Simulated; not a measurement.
# Stretching a chain: linear Re chain

Runs of a linear Re chain, by PBE; each point is a run of its own. Spin–orbit coupling is left out.

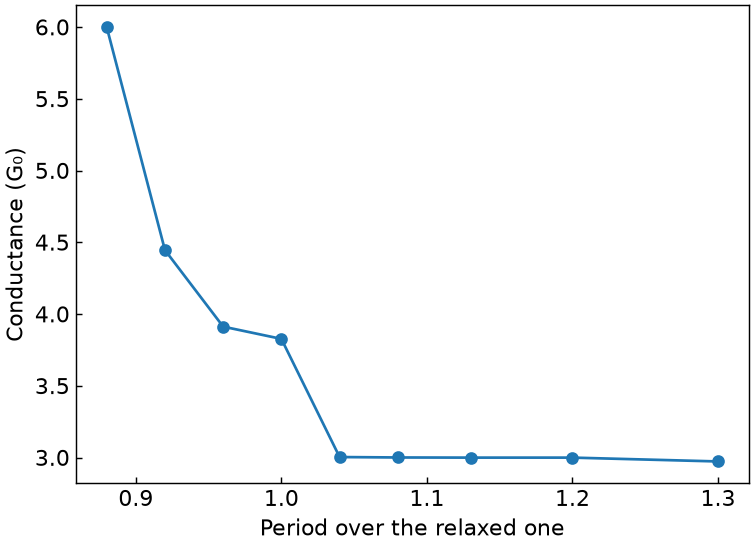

At the relaxed period the conductance is 3.83 G₀; squeezed to 0.88 of it the chain has 6.00 and drawn out to 1.30 it has 2.97. Single conductances are uncertain: the largest of the program's own error estimates, for resonances and band edges, reaches 17 %, and others add to it. The sizes of the chain's magnetic moments add up to 0.0 μB a cell at 0.88 and 8.4 at 1.3; they cancel. They change most between 0.88 and 0.92, from 0.0 to 2.8 μB, where the conductance goes from 6.00 to 4.45 G₀; runs started from other moments may change elsewhere. The atoms stay evenly spaced along the axis here, where a real chain might bend, pair up or break. The values count the open channels of a perfect chain, without contacts. Thermal smearing keeps some of them from being whole numbers.

Unless a measurement is named, the values are calculated.

Measured cost of this study's runs, whether or not they are used above (SCF and transmission, PBE, spin-polarised, Re, 2 atoms, cutoff 420 eV), all on 4 threads of Arm Neoverse V2, shared host:

| k-mesh | runs | wall time |
| --- | --- | --- |
| 1×1×20 | 1 | 28 s |
| 1×1×19 | 1 | 33 s |
| 1×1×18 | 2 | 30 to 32 s each |
| 1×1×17 | 1 | 29 s |
| 1×1×16 | 2 | 31 s each |
| 1×1×15 | 1 | 26 s |
| 1×1×14 | 1 | 31 s |
